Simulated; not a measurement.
**Phonon-limited resistivity of ZnSiW in the AlB2 type**

How good a conductor is ZnSiW in the AlB2 type when only phonons scatter, and how much computing does the answer need?

Calculated with an electronic-structure code; DFT PBE, scalar-relativistic, plane waves, PAW; PAW set soft_1.

The structure was built from a prototype and need not be the compound's stable phase.

### 1. Starting point

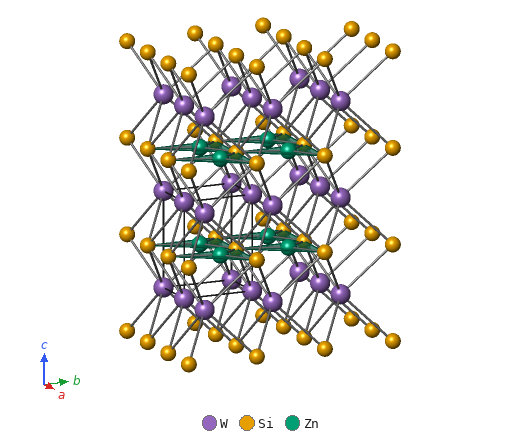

The cell as given, slightly off an axis (tungsten purple, silicon orange, zinc teal). 2×2×2 cells are drawn. Some periodic images of atoms are drawn too.

### 2. Rough relaxation

Large forces or a large pressure at the start call for a first relaxation with loose thresholds.

Input file input.yaml:

```yaml
crystal:
  lattice:
    - [3.82538, 0.0, 0.0]
    - [-1.91269, 3.31288, 0.0]
    - [0.0, 0.0, 4.01665]
  atoms:
    - { symbol: W, position: [0.0, 0.0, 0.0] }
    - { symbol: Si, position: [0.33333333, 0.66666667, 0.5] }
    - { symbol: Zn, position: [0.66666667, 0.33333333, 0.5] }
kpoints:
  mp_grid: { grid: [6, 6, 6] }
hamiltonian:
  xc: pbe
  pseudopotentials: { kind: paw, paw: { folder: soft_1 } }
scf:
  occupations: { method: gaussian, width: 0.1 }
output:
  forces: true
  stress: true
  eigenvalues: true
relax:
  adjacent_minimum: "off"
  f_tol: 0.05
  max_steps: 80
  cell: { stress_tol: 0.5 }
```

On the command line:

```
dft run input.yaml --threads 4 --pin off --max-ram 12288MiB --backend cpu --events-out ev --progress --plain --runs-dir out
```

Numbers of over 12 decimals in the logs are rounded to 6 here.

What it wrote:

```text
The last accepted step is kept in <dir> (removed where the run ends without a failure and the disk answers)
Engine: dft, aarch64-unknown-linux-gnu
Pseudopotentials: kind: paw
Pseudopotential: W, paw, valence charge 14, recommended cutoff 420 eV (normal), soft_1/W.paw
Pseudopotential: Si, paw, valence charge 4, recommended cutoff 420 eV (normal), soft_1/Si.paw
Pseudopotential: Zn, paw, valence charge 12, recommended cutoff 420 eV (normal), soft_1/Zn.paw
Functional definition: PBE
  parameter kappa = 0.804
  parameter beta = 0.066725
  exchange = pbe_x(kappa = kappa, mu = beta*pi^2/3)
  correlation = pbe_c(beta = beta)
Crystal: 3 atoms, lattice volume = 50.903 Å³
Basis set: ecut = 420 eV, 985 PW (Γ), exchange–correlation on 54×54×54 points (8 copies of the dense FFT grid, shifted against one another)
Bands: 19, of which v1, the nominal top of the filled ones, is band 15 counted from 1 (14 counted from 0)
Symmetry: 12 space group operations
Space group: P-6m2 (ITA 187), of the structure as read, at distance tolerance 3.7e-5 Å
k-points: 28 of 216 (time reversal used)
Non-local potential: W, projectors of the file, l = 0: 3, l = 1: 2, l = 2: 2, l = 3: 1
Non-local potential: Si, projectors of the file, l = 0: 2, l = 1: 2, l = 2: 1
Non-local potential: Zn, projectors of the file, l = 0: 2, l = 1: 2, l = 2: 3, l = 3: 1
PAW form: soft (Blöchl's): semilocal exchange-correlation on the pseudo side does not see the compensation charge
PAW one-centre angular grid: W, 590 points (default); XC on 64 Gauss nodes
PAW one-centre angular grid: Si, 110 points (default); XC on 64 Gauss nodes
PAW one-centre angular grid: Zn, 590 points (default); XC on 64 Gauss nodes
Initial density: superposition of atomic densities (chi_scale 0.1, normalization cell, long waves kept (reshape's long-wave potential 0.00 eV rms))
Initial wavefunctions: pseudopotential atomic-orbital guess
Functional: x = pbe(κ = 0.804, μ = 0.219515), c = pbe(β = 0.066725)
SCF iter   1: F=—  HF=-14338.856296 eV  |F-HF|=—  |Δ(HF+E_count)|=         —  Δρ=7.74e-2  dr2=7.10e0  ethr=3.10e-3  ⟨swp⟩=6.0  Hψ=2983  notcnv=0
preconditioner: auto → Kerker (q_TF=auto, 2.498 Å⁻¹)  [metal: Δε(μ)=0.028 eV  Ē_g=8.505 eV  σ=0.100 eV  W_gap=0.15  n_scr=20 (ndim 8)  ℏωp=24.4 eV  f_vac=0.000  D(μ)=3.33/eV (n_scr^D=28)]
SCF iter   2: F=—  HF=-14337.573783 eV  |F-HF|=—  |Δ(HF+E_count)|=    1.28e0  Δρ=2.21e-2  dr2=3.73e-1  ethr=3.10e-3  ⟨swp⟩=3.2  Hψ=1192  notcnv=0
SCF iter   3: F=—  HF=-14337.517043 eV  |F-HF|=—  |Δ(HF+E_count)|=   5.67e-2  Δρ=9.76e-3  dr2=3.01e-2  ethr=1.24e-3  ⟨swp⟩=2.0  Hψ=1035  notcnv=0
SCF iter   4: F=—  HF=-14337.515335 eV  |F-HF|=—  |Δ(HF+E_count)|=   1.71e-3  Δρ=7.41e-3  dr2=1.72e-2  ethr=1.00e-4  ⟨swp⟩=2.0  Hψ=1001  notcnv=0
SCF iter   5: F=—  HF=-14337.511512 eV  |F-HF|=—  |Δ(HF+E_count)|=   3.82e-3  Δρ=8.63e-4  dr2=3.81e-4  ethr=5.73e-5  ⟨swp⟩=2.0  Hψ=853  notcnv=0
SCF iter   6: F=—  HF=-14337.511450 eV  |F-HF|=—  |Δ(HF+E_count)|=   6.24e-5  Δρ=5.08e-4  dr2=7.72e-5  ethr=1.27e-6  ⟨swp⟩=2.0  Hψ=847  notcnv=0
SCF iter   7: F=—  HF=-14337.511460 eV  |F-HF|=—  |Δ(HF+E_count)|=   1.03e-5  Δρ=2.65e-4  dr2=3.11e-5  ethr=2.57e-7  ⟨swp⟩=3.0  Hψ=964  notcnv=0
SCF iter   8: F=—  HF=-14337.511453 eV  |F-HF|=—  |Δ(HF+E_count)|=   7.27e-6  Δρ=5.51e-5  dr2=1.25e-6  ethr=1.04e-7  ⟨swp⟩=2.0  Hψ=696  notcnv=0
SCF iter   9: F=—  HF=-14337.511453 eV  |F-HF|=—  |Δ(HF+E_count)|=   2.58e-7  Δρ=2.09e-5  dr2=2.63e-7  ethr=4.15e-9  ⟨swp⟩=2.7  Hψ=920  notcnv=0
SCF iter  10: F=-14337.511453 eV  HF=-14337.511453 eV  |F-HF|=5.86e-10  |Δ(HF+E_count)|=   3.87e-8  Δρ=3.26e-6  dr2=4.87e-9  ethr=3.33e-10  ⟨swp⟩=4.1  Hψ=1830  notcnv=0
SCF 1 converged in 10 iterations: F = -14337.511453 eV  dr2 = 4.87e-9
  greatest PAW one-centre occupation: 0.999 electrons in one spin orbital (limit 2), on the W atom at site 0 (counted from 0), in its partial waves of l = 0
relax step   1: F+E_penalty+E_count = -14337.51145296 eV  Δ(F+E_penalty+E_count) = +0.000e0 eV  max|allowed force component| = 8.327e-17 eV/Å  Δτ_max = 0.0000 Å  P = -11.507 GPa  Ω = 50.903 Å³  (10 SCF iters, dr2 threshold 1.00e-7 eV, accepted)
Crystal: 3 atoms, lattice volume = 48.310 Å³
Basis set: ecut = 420 eV, 913 PW (Γ), exchange–correlation on 54×54×54 points (8 copies of the dense FFT grid, shifted against one another)
Initial density: handed on by an earlier stage of this run
Initial wavefunctions: those handed on with the density
iter 1 solved again at ethr=3.36e-5 eV; its pass at ethr=3.10e-3 eV (dr2=1.01e-2 eV) is discarded
SCF iter   1: F=—  HF=-14337.968412 eV  |F-HF|=—  |Δ(HF+E_count)|=         —  Δρ=5.18e-3  dr2=9.82e-3  ethr=3.36e-5  ⟨swp⟩=2.1  Hψ=3445  notcnv=0
preconditioner: auto → Resta (q_TF=auto, 2.520 Å⁻¹)  ε∞=11.0  [insulator: Δε(μ)=0.120 eV  Ē_g=7.941 eV  σ=0.100 eV  W_gap=0.56  n_scr=20 (ndim 8)  ℏωp=25.1 eV  f_vac=0.000  D(μ)=1.71/eV (n_scr^D=20)  ε∞_Penn≈11.0]
SCF iter   2: F=—  HF=-14337.966493 eV  |F-HF|=—  |Δ(HF+E_count)|=   1.92e-3  Δρ=2.62e-3  dr2=2.11e-3  ethr=3.27e-5  ⟨swp⟩=2.1  Hψ=684  notcnv=0
preconditioner: auto → Kerker (q_TF=auto, 2.520 Å⁻¹)  [metal: Δε(μ)=0.103 eV  Ē_g=7.974 eV  σ=0.100 eV  W_gap=0.50  n_scr=20 (ndim 8)  ℏωp=25.1 eV  f_vac=0.000  D(μ)=1.73/eV (n_scr^D=20)]
SCF iter   3: F=—  HF=-14337.966305 eV  |F-HF|=—  |Δ(HF+E_count)|=   1.88e-4  Δρ=1.40e-3  dr2=7.83e-4  ethr=7.02e-6  ⟨swp⟩=2.2  Hψ=862  notcnv=0
SCF iter   4: F=—  HF=-14337.966067 eV  |F-HF|=—  |Δ(HF+E_count)|=   2.37e-4  Δρ=4.80e-4  dr2=5.19e-5  ethr=2.61e-6  ⟨swp⟩=2.2  Hψ=835  notcnv=0
SCF iter   5: F=—  HF=-14337.966055 eV  |F-HF|=—  |Δ(HF+E_count)|=   1.29e-5  Δρ=1.13e-4  dr2=3.80e-6  ethr=1.73e-7  ⟨swp⟩=2.5  Hψ=852  notcnv=0
SCF iter   6: F=-14337.966054 eV  HF=-14337.966054 eV  |F-HF|=1.68e-8  |Δ(HF+E_count)|=   8.94e-7  Δρ=2.84e-5  dr2=2.14e-7  ethr=1.00e-9  ⟨swp⟩=4.1  Hψ=2573  notcnv=0
SCF 2 converged in 6 iterations: F = -14337.966054 eV  dr2 = 2.14e-7
relax step   2: F+E_penalty+E_count = -14337.96605372 eV  Δ(F+E_penalty+E_count) = -4.546e-1 eV  max|allowed force component| = 8.327e-17 eV/Å  Δτ_max = 0.0000 Å  P = -8.032 GPa  Ω = 48.310 Å³  energy of the carried Pulay correction = +7.788e-4 eV  (6 SCF iters, dr2 threshold 3.00e-7 eV, accepted)
Crystal: 3 atoms, lattice volume = 46.222 Å³
Basis set: ecut = 420 eV, 889 PW (Γ), exchange–correlation on 54×54×54 points (8 copies of the dense FFT grid, shifted against one another)
iter 1 solved again at ethr=3.27e-5 eV; its pass at ethr=3.10e-3 eV (dr2=9.82e-3 eV) is discarded
[...]
relax step   3: F+E_penalty+E_count = -14338.36037923 eV  Δ(F+E_penalty+E_count) = -3.943e-1 eV  max|allowed force component| = 7.401e-17 eV/Å  Δτ_max = 0.0000 Å  P = -4.538 GPa  Ω = 46.222 Å³  energy of the carried Pulay correction = +1.433e-3 eV  (6 SCF iters, dr2 threshold 3.00e-7 eV, accepted)
[... from here on, the SCF cycles and remarks between the steps are left out ...]
relax step   4: F+E_penalty+E_count = -14338.71975592 eV  Δ(F+E_penalty+E_count) = -3.594e-1 eV  max|allowed force component| = 1.357e-16 eV/Å  Δτ_max = 0.0000 Å  P = -2.291 GPa  Ω = 44.693 Å³  energy of the carried Pulay correction = +1.926e-3 eV  (6 SCF iters, dr2 threshold 3.00e-7 eV, accepted)
relax step   5: F+E_penalty+E_count = -14339.03119709 eV  Δ(F+E_penalty+E_count) = -3.114e-1 eV  max|allowed force component| = 1.311e-16 eV/Å  Δτ_max = 0.0000 Å  P = -0.318 GPa  Ω = 43.390 Å³  energy of the carried Pulay correction = +2.356e-3 eV  (7 SCF iters, dr2 threshold 3.00e-7 eV, accepted)
relax step   6: F+E_penalty+E_count = -14339.31529556 eV  Δ(F+E_penalty+E_count) = -2.841e-1 eV  max|allowed force component| = 7.710e-17 eV/Å  Δτ_max = 0.0000 Å  P = +1.466 GPa  Ω = 42.325 Å³  energy of the carried Pulay correction = +2.713e-3 eV  (6 SCF iters, dr2 threshold 3.00e-7 eV, accepted)
relax step   7: F+E_penalty+E_count = -14339.64260494 eV  Δ(F+E_penalty+E_count) = -3.273e-1 eV  max|allowed force component| = 4.202e-17 eV/Å  Δτ_max = 0.0000 Å  P = +2.708 GPa  Ω = 41.623 Å³  energy of the carried Pulay correction = +2.946e-3 eV  (6 SCF iters, dr2 threshold 3.00e-7 eV, accepted)
relax step   8: F+E_penalty+E_count = -14339.88822027 eV  Δ(F+E_penalty+E_count) = -2.456e-1 eV  max|allowed force component| = 1.234e-17 eV/Å  Δτ_max = 0.0000 Å  P = +7.441 GPa  Ω = 40.755 Å³  energy of the carried Pulay correction = +3.243e-3 eV  (6 SCF iters, dr2 threshold 3.00e-7 eV, accepted)
relax step   9: F+E_penalty+E_count = -14339.94487892 eV  Δ(F+E_penalty+E_count) = -5.666e-2 eV  max|allowed force component| = 3.238e-17 eV/Å  Δτ_max = 0.0000 Å  P = -4.860 GPa  Ω = 43.790 Å³  energy of the carried Pulay correction = +2.146e-3 eV  (7 SCF iters, dr2 threshold 3.00e-7 eV, accepted)
relax step  10: F+E_penalty+E_count = -14339.96322788 eV  Δ(F+E_penalty+E_count) = -1.835e-2 eV  max|allowed force component| = 2.621e-17 eV/Å  Δτ_max = 0.0000 Å  P = +0.480 GPa  Ω = 42.506 Å³  energy of the carried Pulay correction = +2.597e-3 eV  (6 SCF iters, dr2 threshold 3.00e-7 eV, accepted)
relax step  11: F+E_penalty+E_count = -14339.96384569 eV  Δ(F+E_penalty+E_count) = -6.178e-4 eV  max|allowed force component| = 2.159e-17 eV/Å  Δτ_max = 0.0000 Å  P = -0.006 GPa  Ω = 42.573 Å³  energy of the carried Pulay correction = +2.575e-3 eV  (6 SCF iters, dr2 threshold 3.00e-7 eV, accepted)
relax step  12: F+E_penalty+E_count = -14339.96404641 eV  Δ(F+E_penalty+E_count) = -2.007e-4 eV  max|allowed force component| = 1.049e-16 eV/Å  Δτ_max = 0.0000 Å  P = -0.042 GPa  Ω = 42.601 Å³  energy of the carried Pulay correction = +2.564e-3 eV  (6 SCF iters, dr2 threshold 3.00e-7 eV, accepted)
Basis set: ecut = 420 eV, 855 PW (Γ), exchange–correlation on 60×60×36 points (8 copies of the dense FFT grid, shifted against one another)
Initial wavefunctions: pseudopotential atomic-orbital guess (no wavefunctions were taken with the density)
iter 1 solved again at ethr=6.27e-7 eV; its pass at ethr=3.10e-3 eV (dr2=1.88e-4 eV) is discarded
SCF iter   1: F=—  HF=-14339.967460 eV  |F-HF|=—  |Δ(HF+E_count)|=         —  Δρ=1.89e-3  dr2=5.12e-5  ethr=6.27e-7  ⟨swp⟩=2.6  Hψ=4053  notcnv=0
preconditioner: auto → none  [insulator: Δε(μ)=0.159 eV  Ē_g=8.494 eV  σ=0.100 eV  W_gap=0.69  n_scr=8 (ndim 8)  ℏωp=26.7 eV  f_vac=0.000  D(μ)=0.61/eV (n_scr^D=0)  ε∞_Penn≈10.9]
SCF iter   2: F=—  HF=-14339.968964 eV  |F-HF|=—  |Δ(HF+E_count)|=   1.50e-3  Δρ=1.04e-3  dr2=4.68e-5  ethr=1.71e-7  ⟨swp⟩=2.0  Hψ=759  notcnv=0
SCF iter   3: F=—  HF=-14339.969426 eV  |F-HF|=—  |Δ(HF+E_count)|=   4.62e-4  Δρ=3.21e-4  dr2=1.80e-5  ethr=1.56e-7  ⟨swp⟩=2.0  Hψ=787  notcnv=0
SCF iter   4: F=—  HF=-14339.969438 eV  |F-HF|=—  |Δ(HF+E_count)|=   1.21e-5  Δρ=2.66e-5  dr2=3.92e-8  ethr=6.01e-8  ⟨swp⟩=2.0  Hψ=787  notcnv=0
SCF iter   5: F=—  HF=-14339.969438 eV  |F-HF|=—  |Δ(HF+E_count)|=   1.89e-7  Δρ=5.54e-6  dr2=2.56e-9  ethr=1.31e-10  ⟨swp⟩=2.2  Hψ=851  notcnv=0
SCF iter   6: F=-14339.969438 eV  HF=-14339.969438 eV  |F-HF|=1.36e-10  |Δ(HF+E_count)|=   1.18e-8  Δρ=6.53e-7  dr2=4.03e-11  ethr=8.52e-12  ⟨swp⟩=2.9  Hψ=2231  notcnv=0
SCF 13 converged in 6 iterations: F = -14339.969438 eV  dr2 = 4.03e-11
relax step  13: F+E_penalty+E_count = -14339.96943821 eV  Δ(F+E_penalty+E_count) = -5.392e-3 eV  max|allowed force component| = 8.018e-17 eV/Å  Δτ_max = 0.0000 Å  P = +0.244 GPa  Ω = 42.601 Å³  stress off target by 3.32e-1 GPa  SCF on the basis re-selected at this cell (its energy is not comparable with the rows above)  (6 SCF iters)
basis re-selected at this cell: Δ(F+E_penalty+E_count) = -5.392e-3 eV, ΔP = +0.286 GPa vs the last step (what re-selecting the basis moved, of the pressure what is left beyond the Pulay correction that the steps carried, after the strain that the cell walked since its last selection, with what the two solves' SCF thresholds leave and, on support functions, any second-order correction that the steps lacked; it is no measure of the basis error at this ecutwfc). The dense FFT grid was sized anew with the basis: this SCF ran on 30×30×18 points, the steps before it on 27×27×27, so part of this shift can come from that change (see relax.cell in the input reference). [rest of the remark cut]
SCF converged after 6 iterations
Free energy (F): -14339.969438 eV
Harris-Foulkes:  -14339.969438 eV  (|F-HF|=1.36e-10)
Internal energy: -14339.966405 eV  (E = F + TS)
E sigma→0 (E₀):  -14339.967922 eV
Entropy (-TS):   -0.003033 eV (-1.011 meV/atom)
Fermi energy:    16.217819 eV
--- Per-component energies (eV) ---
  E_band       = -24.081830
  E_kinetic    = 614.995978
  E_local      = -2615.982234  (includes V_loc(G=0)·N_el)
  E_nonlocal   = 811.946849
  E_hartree    = 1038.906681
  E_xc         = -404.695431
  E_vxc        = -333.174428  (∫ρ·V_xc dr)
  E_paw        = -10984.351549  (= ΣΔE_a)
  E_vpaw       = -579.681284  (= ΣTr[D̂ρ^β])
  E_aug_tail   = -0.000056  (compensation charges beyond the density's cutoff)
  E_ewald      = -2800.786643
  E_smearing   = -0.003033  (= −TS)
  E_closure    = -0.000000  (closes the sum)
  Σ components = -14339.969438   (vs F -14339.969438, Δ=0.00e0)
--- Forces (eV/Å), atoms counted from 1 ---
  atom   1  W     -0.00000000    -0.00000000     0.00000000
  atom   2  Si     0.00000000     0.00000000     0.00000000
  atom   3  Zn    -0.00000000     0.00000000     0.00000000
  max |Σ_I F_I| component: 1.30e-16 eV/Å
--- Stress (GPa, compression-positive) ---
        0.332044      -0.000000       0.000000
       -0.000000       0.332044       0.000000
        0.000000       0.000000       0.068760
  P = ⅓ Tr σ = 0.2443 GPa (2.443 kbar)
--- Band table (eV; the first three rows and the last of 28) ---
  k-point 0: bands = [... 11 lower, 11.3176, 11.6410, 14.0678, 16.8544, 16.8544, 18.9385, 18.9385, 21.1312]
  k-point 1: bands = [... 11 lower, 11.9459, 13.0068, 14.5995, 15.2561, 15.2561, 19.4652, 20.2414, 20.2414]
  k-point 2: bands = [... 11 lower, 13.3017, 13.3017, 13.7083, 13.7083, 15.9107, 19.0259, 19.1453, 19.1453]
  k-point 27: bands = [... 11 lower, 11.3710, 13.7665, 14.1131, 15.6023, 16.6403, 17.3849, 17.9278, 18.4463]
--- Relaxed structure (12 steps of the walk, 12 accepted, 1 SCFs on fresh bases) ---
  F+E_penalty+E_count = -14339.96943821 eV   max|allowed force component| = 8.018e-17 eV/Å   (the final SCF, on the basis selected at the relaxed cell)
  cell:  # Å, volume = 42.6006 Å³
    - [4.353611, 0, 0.0]
    - [-2.176806, 3.770338, 0.0]
    - [0.0, 0.0, 2.595290]
  atoms:
    - { symbol: W, position: [0, 0, 0.0] }
    - { symbol: Si, position: [0.333333, 0.666667, 0.5] }
    - { symbol: Zn, position: [0.666667, 0.333333, 0.5] }
```

The job ended after 15 s (4 threads of Arm Neoverse V1, shared host; peak memory 0.38 GiB; 52 s of CPU time).

Relaxation path:

| step | energy less that of the first step (eV) | largest force component (eV/Å) | pressure (GPa) | volume (Å³) |
| --- | --- | --- | --- | --- |
| 1 | 0.0000 | 0.0000 | -11.51 | 50.90 |
| 2 | -0.4546 | 0.0000 | -8.03 | 48.31 |
| 3 | -0.8489 | 0.0000 | -4.54 | 46.22 |
| 4 | -1.2083 | 0.0000 | -2.29 | 44.69 |
| 5 | -1.5197 | 0.0000 | -0.32 | 43.39 |
| 6 | -1.8038 | 0.0000 | 1.47 | 42.32 |
| 7 | -2.1312 | 0.0000 | 2.71 | 41.62 |
| 8 | -2.3768 | 0.0000 | 7.44 | 40.76 |
| 9 | -2.4334 | 0.0000 | -4.86 | 43.79 |
| 10 | -2.4518 | 0.0000 | 0.48 | 42.51 |
| 11 | -2.4524 | 0.0000 | -0.01 | 42.57 |
| 12 | -2.4526 | 0.0000 | -0.04 | 42.60 |
| 13* | -2.4580 | 0.0000 | 0.24 | 42.60 |

Relaxation steps marked * repeat the geometry before them on a plane-wave basis chosen anew for their cell, so energy and pressure can jump there.

Forces are held to the 12 operations that the run works with; a distortion that breaks them can't arise in this run.

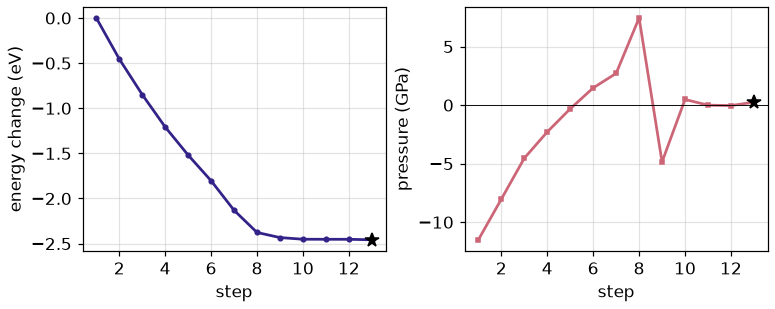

Energy and pressure along the relaxation. Stars mark steps on a basis chosen anew.

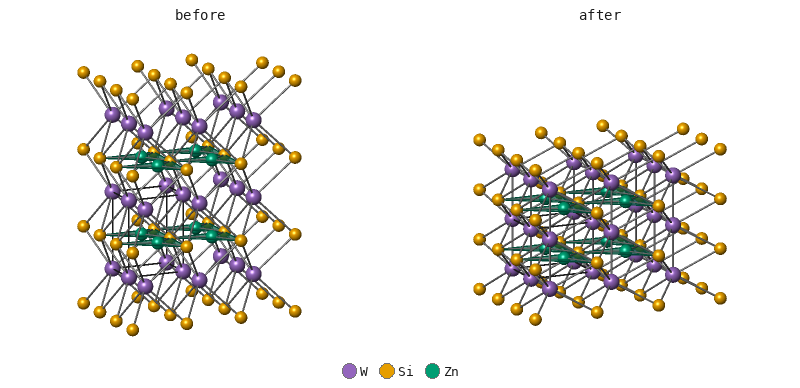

The structure before and after the relaxation, drawn at the same scale.

| cell as run | before | after | change |
| --- | --- | --- | --- |
| a (Å) | 3.825 | 4.354 | +13.8 % |
| b (Å) | 3.825 | 4.354 | +13.8 % |
| c (Å) | 4.017 | 2.595 | -35.4 % |
| volume (Å³/atom) | 16.97 | 14.20 | -16.3 % |

The relaxed structure:

```
W Si Zn
1.0
     4.35361    0.00000    0.00000
    -2.17681    3.77034    0.00000
     0.00000    0.00000    2.59529
W Si Zn
1 1 1
Cartesian
  0.0000 0.0000 0.0000
  0.0000 2.5136 1.2976
  2.1768 1.2568 1.2976
```

Numbers from this step:

```
pressure          : 0.2443 GPa
volume per atom   : 14.20 Å³/atom
metallic on mesh  : yes
gap on the k-mesh : 0 eV
```

The largest force is now zero by symmetry and the largest stress component 0.33 GPa.

### 3. Relaxation

The structure is brought to rest under this functional.

input.yaml, the sections that differ from step 2:

```yaml
crystal:
  lattice:
    - [4.3536112491, 0.0, 0.0]
    - [-2.1768056246, 3.7703379399, 0.0]
    - [0.0, 0.0, 2.5952900374]
  atoms:
    - { symbol: W, position: [0.0, 0.0, 0.0] }
    - { symbol: Si, position: [0.3333333333, 0.6666666667, 0.5] }
    - { symbol: Zn, position: [0.6666666667, 0.3333333333, 0.5] }
kpoints:
  mp_grid: { grid: [9, 9, 12] }
relax:
  adjacent_minimum: "off"
  f_tol: 0.005
  max_steps: 80
  cell: { stress_tol: 0.05 }
# hamiltonian, scf, output: as in step 2
```

What it wrote:

```text
[the first part of the log is left out]
  E_vxc        = -333.113851  (∫ρ·V_xc dr)
  E_paw        = -10984.492124  (= ΣΔE_a)
  E_vpaw       = -579.897213  (= ΣTr[D̂ρ^β])
  E_aug_tail   = -0.000062  (compensation charges beyond the density's cutoff)
  E_ewald      = -2805.225965
  E_smearing   = -0.010206  (= −TS)
  E_closure    = 0.000000  (closes the sum)
  Σ components = -14339.960069   (vs F -14339.960069, Δ=0.00e0)
[...]
--- Stress (GPa, compression-positive) ---
       -0.003969       0.000000       0.000000
       -0.000000      -0.003969      -0.000000
        0.000000      -0.000000      -0.003677
  P = ⅓ Tr σ = -0.0039 GPa (-0.039 kbar)
--- Band table (eV; the first three rows and the last of 84) ---
[...]
--- Relaxed structure (4 steps of the walk, 4 accepted, 1 SCFs on fresh bases) ---
[...]
cell:  # Å, volume = 42.5460 Å³
    - [4.326218, 2.8686051428718737e-11, -4.1197285325671585e-19]
    - [-2.163109, 3.746615, 2.0598642663072383e-19]
    - [-2.455867050510302e-19, 0, 2.624892]
  atoms:
    - { symbol: W, position: [0, 0, 0] }
    - { symbol: Si, position: [0.333333, 0.666667, 0.500000] }
    - { symbol: Zn, position: [0.666667, 0.333333, 0.500000] }
```

The job ended after 13 s (4 threads; peak memory 0.44 GiB).

Step by step:

| step | energy less that of the first step (eV) | largest force component (eV/Å) | pressure (GPa) | volume (Å³) |
| --- | --- | --- | --- | --- |
| 1 | 0.0000 | 0.0000 | 0.33 | 42.60 |
| 2 | -0.0075 | 0.0000 | -0.55 | 42.69 |
| 3 | -0.0078 | 0.0000 | 0.38 | 42.45 |
| 4 | -0.0079 | 0.0000 | 0.00 | 42.55 |
| 5 | -0.0079 | 0.0000 | 0.00 | 42.55 |

The log counts 1 steps on a newly chosen plane-wave basis, not all of them marked here; energy and pressure can jump at such steps.

```
conventional cell, symmetrised  before  after  change
                         a (Å)   4.354  4.326  -0.6 %
                         b (Å)   4.354  4.326  -0.6 %
                         c (Å)   2.595  2.625  +1.1 %
              volume (Å³/atom)   14.20  14.18  -0.1 %
```

Final coordinates:

```xyz
3
Lattice="4.3262 0.0000 0.0000 -2.1631 3.7466 0.0000 0.0000 0.0000 2.6249" Properties=species:S:1:pos:R:3 pbc="T T T"
W     0.0000    0.0000    0.0000
Si    0.0000    2.4977    1.3124
Zn    2.1631    1.2489    1.3124
```

This step gave:

```yaml
pressure: -0.003872 GPa
volume_per_atom: 14.18 Å³/atom
```

The largest force is now zero by symmetry and the largest stress component 0.0040 GPa.

[end of part 1 of 4]

[Logs are printed without paths, hosts, clocks, repeated set-up lines and the standing remarks that a program may print on its own settings, such as how far it seeks lower states.]

[Hosts, paths, dates, database ids (printed as entryN), source tags and the programs' standing remarks are cut or masked in the printed files.]
